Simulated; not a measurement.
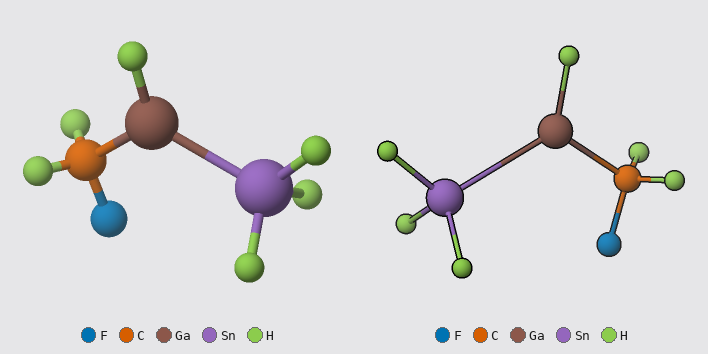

The same structure drawn twice, from different directions.

The geometry was computed by an optimisation with PBE0-D4/def2-TZVP.

Question: Give the formula.

Answer: CH₆FGaSn, 10 atoms: 1 carbon, 6 hydrogen, 1 fluorine, 1 gallium and 1 tin.

Question: Write the SMILES.

Answer: F[CH2][GaH][SnH3]

Question: How many atoms are distinct by symmetry?

Answer: 8: 1 F, 1 C, 1 Ga, 1 Sn, 2 H, 1 H, 1 H, 2 H.

More results for the same structure follow; atom numbers are the same in all pictures, views and colours differ.

### Dipole moment

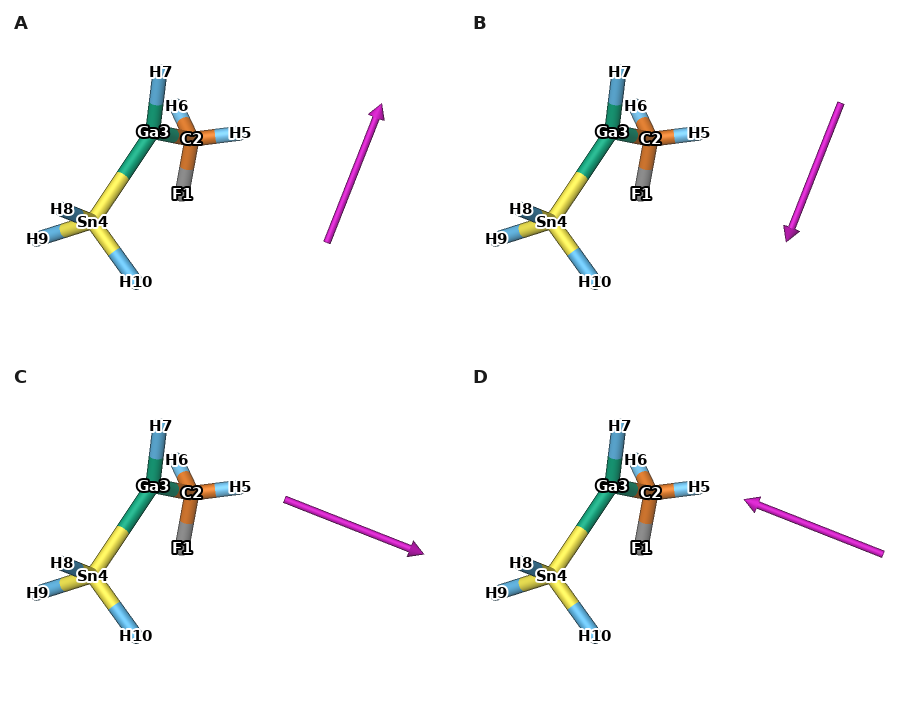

The same molecule four times, each with an arrow. Method: RKS PBE-D4/def2-TZVPP, core potentials on Sn.

Question: Which arrow points along the dipole moment, from the negative to the positive end?

Answer: A. The dipole moment is 1.77 D; it points from the side of H9, H10 to the side of H7 (the outermost atoms at the two ends).

### Charges

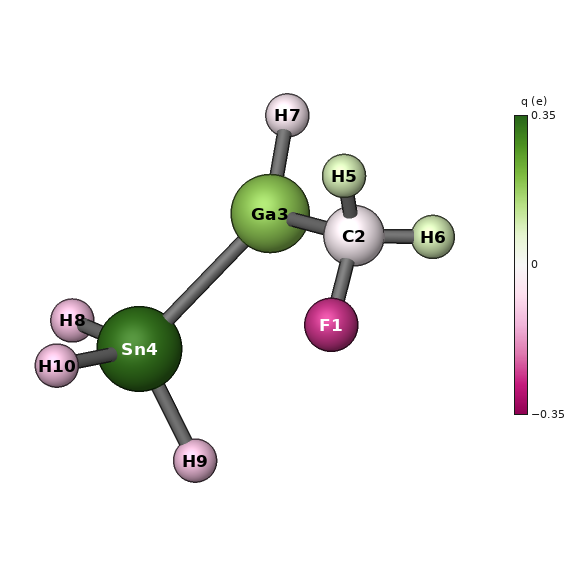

Atoms are coloured by their Mulliken charges. Level of theory: RKS B3LYP-D4/def2-TZVPP, core potentials on Sn.

Question: Which atom carries the highest charge (most positive or least negative)?

Answer: Sn4 (0.33 e).

Question: And the lowest?

Answer: F1 (−0.26 e).

Give the Mulliken charges atom by atom.

```csv
atom,value (e)
F1,−0.26
C2,−0.03
Ga3,0.19
Sn4,0.33
H5,0.09
H6,0.09
H7,−0.04
H8,−0.13
H9,−0.12
H10,−0.12
```

### Vibrations

Harmonic vibrations computed with RKS PBE0-D4/def2-TZVP, core potentials on Sn at a stationary point of the same level.

Question: List the wavenumbers.

Answer: 24 modes: 35, 51, 79, 208, 254, 295, 372, 397, 533, 598, 635, 686, 733, 736, 1049, 1240, 1264, 1448, 1922, 1927, 1928, 1940, 3023, 3074 cm⁻¹.

Mulliken values depend strongly on the basis set and can even reverse the polarity of a bond.

Wall times with 10 atoms in the input: PBE-D4/def2-TZVPP single point, 4.9 s; B3LYP-D4/def2-TZVPP single point, 11 s; PBE0-D4/def2-TZVP relaxation, 4.9 min; PBE0-D4/def2-TZVP vibrational analysis, 5.2 min. They ran on 2 threads of Arm Neoverse V2. Launch command: `dft run in.yaml --threads 2 --pin off --events-out ev --progress --plain --max-ram 4352MiB`. This isn't a like-for-like benchmark. The hosts were shared, and the program was a development build.
